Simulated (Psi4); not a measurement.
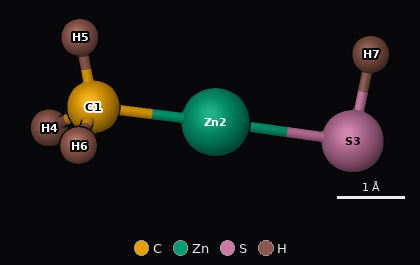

**Figure 1.** The structure as given in the input (ball-and-stick view, seen at a tilt; atoms are numbered from 1 in the order of the input). Sticks mark near contacts.

**Single-point calculation of CH₄SZn**

System: CH₄SZn.
Method: PBE0/cc-pVTZ, RKS (Psi4 1.11).

The geometry comes from this level: PBE0-D4/def2-TZVP.

### The input (run.py)
```python
import psi4

psi4.set_memory(1600000000)
psi4.set_num_threads(1)
psi4.core.set_output_file('output.dat', False)

molecule = psi4.geometry("""
0 1
C     -1.027100     0.690800    -0.401500
Zn     0.354200    -0.396800     0.404800
S      1.891900    -1.625100     1.335300
H     -1.924500     0.097500    -0.588400
H     -0.682400     1.099200    -1.354000
H     -1.291400     1.524300     0.252400
H      2.740500    -1.458000     0.305700
symmetry c1
""")

options = {'basis': 'cc-pVTZ', 'scf_type': 'df', 'level_shift': 0.5}
psi4.set_options(options)

e, wfn = psi4.energy("PBE0", molecule=molecule, return_wfn=True)
print(f'total energy {e:.8f} hartree = {e * 27.211386:.5f} eV')
for k, v in sorted(psi4.core.scalar_variables().items()):
    print(f'{k:45s} {v:18.10f}')
```

Command:
```bash
python run.py
```

### What the program printed
```
=> Loading Basis Set <=

    Name: CC-PVTZ
    Role: ORBITAL
    Keyword: BASIS

         ---------------------------------------------------------
                                   SCF
                              RKS Reference
                        1 Threads,   1525 MiB Core
         ---------------------------------------------------------

  ==> Geometry <==

    Molecular point group: c1
    Full point group: C1

    Geometry (in Angstrom), charge = 0, multiplicity = 1:

       Center              X                  Y                   Z               Mass
    ------------   -----------------  -----------------  -----------------  -----------------
         C           -1.649257062958     1.296186329615    -0.958600785883    12.000000000000
         ZN          -0.267957062958     0.208586329615    -0.152300785883    63.929142010000
         S            1.269742937042    -1.019713670385     0.778199214117    31.972071174400
         H           -2.546657062958     0.702886329615    -1.145500785883     1.007825032230
         H           -1.304557062958     1.704586329615    -1.911100785883     1.007825032230
         H           -1.913557062958     2.129686329615    -0.304700785883     1.007825032230
         H            2.118342937042    -0.852613670385    -0.251400785883     1.007825032230

  Running in c1 symmetry.

  Rotational constants: A =      3.42604  B =      0.08269  C =      0.08199 [cm^-1]
  Rotational constants: A = 102710.08029  B =   2479.10168  C =   2457.97305 [MHz]
  Nuclear repulsion =  225.635284195055192

  Charge       = 0
  Multiplicity = 1
  Electrons    = 56
  Nalpha       = 28
  Nbeta        = 28

  ==> Algorithm <==

  SCF Algorithm Type is DF.
  DIIS enabled.
  MOM disabled.
  Fractional occupation disabled.
  Guess Type is SAD.
  Energy threshold   = 1.00e-06
  Density threshold  = 1.00e-06
  Integral threshold = 1.00e-12

  ==> Primary Basis <==

  Basis Set: CC-PVTZ
    Blend: CC-PVTZ
    Number of shells: 66
    Number of basis functions: 188
    Number of Cartesian functions: 218
    Spherical Harmonics?: true
    Max angular momentum: 4

  ==> DFT Potential <==

   => LibXC <=

    Version 7.1.2

   => Composite Functional: PBE0 <=

    PBE0 Hyb-GGA Exchange-Correlation Functional

    Deriv               =              1
    GGA                 =           TRUE
    Meta                =          FALSE

    Exchange Hybrid     =           TRUE
    MP2 Hybrid          =          FALSE

   => Exchange Functionals <=

    0.7500   Perdew, Burke & Ernzerhof

   => Exact (HF) Exchange <=

    0.2500               HF

   => Correlation Functionals <=

    1.0000   Perdew, Burke & Ernzerhof

   => LibXC Density Thresholds  <==

    XC_HYB_GGA_XC_PBEH:  1.00E-15

   => Molecular Quadrature <=

    Radial Scheme          =       TREUTLER
    Pruning Scheme         =           NONE
    Nuclear Scheme         =       TREUTLER

    Blocking Scheme        =         OCTREE
    BS radius alpha        =              1
    Pruning alpha          =              1
    Radial Points          =             75
    Spherical Points       =            302
    Total Points           =         152408
    Total Blocks           =           1197
    Max Points             =            256
    Max Functions          =            188
    Weights Tolerance      =       1.00E-15

   => Loading Basis Set <=

    Name: (CC-PVTZ AUX)
    Role: JKFIT
    Keyword: DF_BASIS_SCF

  ==> Integral Setup <==

  DFHelper Memory: AOs need 0.162 GiB; user supplied 0.525 GiB.
  SCF_SUBTYPE=INCORE selected. In-core MEM_DF algorithm will be used.
  Using in-core AOs.

  ==> MemDFJK: Density-Fitted J/K Matrices <==

    J tasked:                   Yes
    K tasked:                   Yes
    wK tasked:                   No
    Memory [MiB]:               538
    Algorithm:                 Core
    Schwarz Cutoff:           1E-12
    Mask sparsity (%):       3.1349
    Fitting Condition:        1E-10

   => Auxiliary Basis Set <=

  Basis Set: (CC-PVTZ AUX)
    Blend: CC-PVTZ-JKFIT + DEF2-UNIVERSAL-JKFIT
    Number of shells: 160
    Number of basis functions: 584
    Number of Cartesian functions: 758
    Spherical Harmonics?: true
    Max angular momentum: 6

  Cached 100.0% of DFT collocation blocks in 0.592 [GiB].

  Minimum eigenvalue in the overlap matrix is 2.7523522108E-04.
  Reciprocal condition number of the overlap matrix is 3.9014785312E-05.
    Using symmetric orthogonalization.

  ==> Pre-Iterations <==

  SCF Guess: Superposition of Atomic Densities via on-the-fly atomic UHF (no occupation information).

   -------------------------
    Irrep   Nso     Nmo
   -------------------------
     A        188     188
   -------------------------
    Total     188     188
   -------------------------

  ==> Iterations <==

                           Total Energy        Delta E     RMS |[F,P]|

   @DF-RKS iter SAD: -2214.61651198334130   -2.21462e+03   0.00000e+00
   @DF-RKS iter   1: -2214.79615459865863   -1.79643e-01   2.37964e-02 ADIIS/DIIS/SHIFT
   @DF-RKS iter   2: -2170.04496994918054    4.47512e+01   4.92106e-02 ADIIS/DIIS/SHIFT
   @DF-RKS iter   3: -2217.55874250132956   -4.75138e+01   3.27052e-03 ADIIS/DIIS
   @DF-RKS iter   4: -2217.62377590898222   -6.50334e-02   3.67398e-03 ADIIS/DIIS
   @DF-RKS iter   5: -2217.75374747204887   -1.29972e-01   1.28579e-03 ADIIS/DIIS
   @DF-RKS iter   6: -2217.76948674162577   -1.57393e-02   3.50264e-04 ADIIS/DIIS
   @DF-RKS iter   7: -2217.77053067788665   -1.04394e-03   1.25910e-04 ADIIS/DIIS
   @DF-RKS iter   8: -2217.77080910101586   -2.78423e-04   1.64156e-05 DIIS
   @DF-RKS iter   9: -2217.77081276942954   -3.66841e-06   4.83997e-06 DIIS
   @DF-RKS iter  10: -2217.77081321103287   -4.41603e-07   1.63521e-06 DIIS
   @DF-RKS iter  11: -2217.77081324185019   -3.08173e-08   3.80615e-07 DIIS
  Energy and wave function converged.

  ==> Post-Iterations <==

   Electrons on quadrature grid:
      Ntotal   =   56.0000036743 ; deviation = 3.674e-06

    Orbital Energies [Eh]
    ---------------------

    Doubly Occupied:

       1A   -347.602907     2A    -89.030057     3A    -42.347371
       4A    -37.287715     5A    -37.287149     6A    -37.284820
       7A    -10.210416     8A     -7.988822     9A     -5.925572
      10A     -5.922255    11A     -5.919061    12A     -4.903093
      13A     -3.279510    14A     -3.278144    15A     -3.273619
      16A     -0.725531    17A     -0.701171    18A     -0.537175
      19A     -0.534426    20A     -0.534103    21A     -0.533781
      22A     -0.531963    23A     -0.408407    24A     -0.405746
      25A     -0.397746    26A     -0.339528    27A     -0.288571
      28A     -0.261827

    Virtual:

      29A     -0.013847    30A     -0.010775    31A      0.003121
      32A      0.040200    33A      0.070141    34A      0.105302
      35A      0.113313    36A      0.117144    37A      0.166654
      38A      0.173445    39A      0.174539    40A      0.220677
      41A      0.263805    42A      0.282718    43A      0.300454
      44A      0.330542    45A      0.337775    46A      0.358478
      47A      0.367747    48A      0.405709    49A      0.407069
      50A      0.425337    51A      0.467348    52A      0.467753
      53A      0.482954    54A      0.530972    55A      0.550793
      56A      0.553174    57A      0.578227    58A      0.609416
      59A      0.614854    60A      0.679004    61A      0.708603
      62A      0.810770    63A      0.836935    64A      0.855973
      65A      0.867732    66A      0.873716    67A      0.887267
      68A      0.916212    69A      0.922146    70A      0.985929
      71A      1.010133    72A      1.023444    73A      1.114018
      74A      1.116767    75A      1.134702    76A      1.184780
      77A      1.253827    78A      1.270715    79A      1.331436
      80A      1.331664    81A      1.340042    82A      1.340835
      83A      1.554819    84A      1.600862    85A      1.609036
      86A      1.617051    87A      1.651350    88A      1.666100
      89A      1.714606    90A      1.811972    91A      1.862516
      92A      1.879771    93A      1.902369    94A      1.927107
      95A      1.981154    96A      2.035777    97A      2.183559
      98A      2.185317    99A      2.332953   100A      2.410018
     101A      2.493417   102A      2.563364   103A      2.605669
     104A      2.620853   105A      2.638137   106A      2.664971
     107A      2.685571   108A      2.688286   109A      2.775033
     110A      2.775156   111A      2.822470   112A      2.829571
     113A      2.835718   114A      2.997716   115A      2.998041
     116A      3.078580   117A      3.084492   118A      3.084623
     119A      3.303820   120A      3.325063   121A      3.325482
     122A      3.400389   123A      3.404330   124A      3.420287
     125A      3.423826   126A      3.447399   127A      3.534330
     128A      3.644424   129A      3.716271   130A      3.751074
     131A      3.761761   132A      3.874521   133A      3.925107
     134A      3.936321   135A      3.938051   136A      3.983789
     137A      3.991415   138A      3.992346   139A      3.997681
     140A      4.016005   141A      4.043656   142A      4.060776
     143A      4.061593   144A      4.102986   145A      4.152289
     146A      4.180543   147A      4.180796   148A      4.318297
     149A      4.337796   150A      4.391294   151A      4.418838
     152A      4.572232   153A      4.726004   154A      4.728031
     155A      4.748446   156A      4.909463   157A      5.016915
     158A      5.058967   159A      5.060201   160A      5.094158
     161A      5.234423   162A      5.241656   163A      5.243292
     164A      5.500082   165A      5.858717   166A      5.862711
     167A     10.066519   168A     10.079356   169A     10.277790
     170A     10.293903   171A     10.697876   172A     12.366541
     173A     15.355976   174A     15.356316   175A     15.369516
     176A     15.370127   177A     15.414331   178A     15.416390
     179A     15.521545   180A     16.076341   181A     16.076380
     182A     16.080316   183A     16.080329   184A     16.082921
     185A     16.083132   186A     16.086178   187A     16.087007
     188A     16.094746

    Final Occupation by Irrep:
              A
    DOCC [    28 ]
    NA   [    28 ]
    NB   [    28 ]

  @DF-RKS Final Energy: -2217.77081324185019

   => Energetics <=

    Nuclear Repulsion Energy =            225.6352841950551920
    One-Electron Energy =               -3536.5045967851738169
    Two-Electron Energy =                1171.1363334000220675
    DFT Exchange-Correlation Energy =     -78.0378340517537339
    Empirical Dispersion Energy =           0.0000000000000000
    VV10 Nonlocal Energy =                  0.0000000000000000
    Total Energy =                      -2217.7708132418501918

Computation Completed

Properties will be evaluated at   0.000000,   0.000000,   0.000000 [a0]

Properties computed using the SCF density matrix

 Multipole Moments:

 ------------------------------------------------------------------------------------
     Multipole            Electronic (a.u.)      Nuclear  (a.u.)        Total (a.u.)
 ------------------------------------------------------------------------------------

 L = 1.  Multiply by 2.5417464519 to convert [e a0] to [Debye]
 Dipole X            :          2.0760960           -2.3901171           -0.3140211
 Dipole Y            :         -2.2303256            2.6528627            0.4225370
 Dipole Z            :          2.2972713           -2.8008463           -0.5035750
 Magnitude           :                                                    0.7285153

 ------------------------------------------------------------------------------------

	total time  =         37 seconds =       0.62 minutes
```

### Standard output
```
total energy -2217.77081324 hartree = -60348.61766 eV
CURRENT ENERGY                                  -2217.7708132419
CURRENT REFERENCE ENERGY                        -2217.7708132419
DD SOLVATION ENERGY                                 0.0000000000
DFT FUNCTIONAL TOTAL ENERGY                     -2217.7708132419
DFT TOTAL ENERGY                                -2217.7708132419
DFT VV10 ENERGY                                     0.0000000000
DFT XC ENERGY                                     -78.0378340518
GRID ELECTRONS ALPHA                               28.0000018371
GRID ELECTRONS BETA                                28.0000018371
GRID ELECTRONS TOTAL                               56.0000036743
NUCLEAR REPULSION ENERGY                          225.6352841951
ONE-ELECTRON ENERGY                             -3536.5045967852
PCM POLARIZATION ENERGY                             0.0000000000
PE ENERGY                                           0.0000000000
SCF ITERATION ENERGY                            -2217.7708132419
SCF ITERATIONS                                     11.0000000000
SCF TOTAL ENERGY                                -2217.7708132419
TWO-ELECTRON ENERGY                              1171.1363334000
XC GRID RADIAL POINTS                              75.0000000000
XC GRID SPHERICAL POINTS                          302.0000000000
XC GRID TOTAL POINTS                           152408.0000000000
```

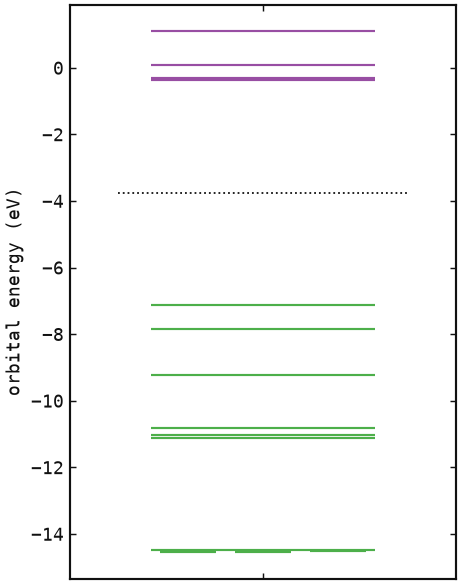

**Figure 2.** Orbital energies near the frontier; the dotted line parts filled from empty levels, and levels within 0.02 eV of each other stand side by side. Highest filled −7.12 eV, lowest empty −0.38 eV, 6.74 eV apart.

### Key numbers

| quantity | value |
| --- | --- |
| outcome | converged |
| total energy | −2217.770813 hartree |
| basis functions | 188 |
| HOMO | −7.12 eV |
| LUMO | −0.38 eV |
| dipole moment | 1.85 D |
| hardware | 1 thread of Intel Xeon @ 2.50GHz (Skylake/Cascade Lake), 64 GiB of memory available, shared host |
| wall time | 39 s |
| peak memory | 1.5 GiB |
